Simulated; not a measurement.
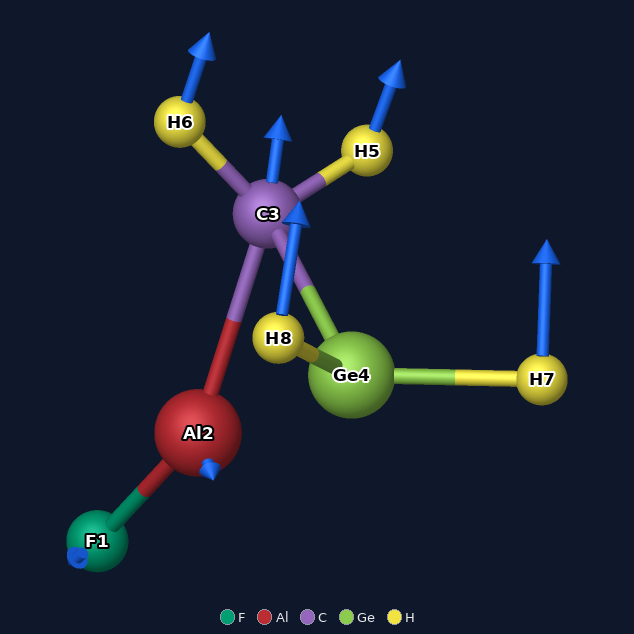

The arrows show one normal mode. Harmonic vibrations computed with RKS PBE0-D4/def2-TZVP at a stationary point of the same level.

Q: At what wavenumber does it lie?

A: 699 cm⁻¹; it is mode 9 of 18 counted from the lowest.

Timing: the PBE0-D4/def2-TZVP vibrational analysis behind this (8 atoms in its input) took 87 s on 2 threads of Intel Xeon Platinum 8581C. The host was shared with other jobs. The program was a development build.
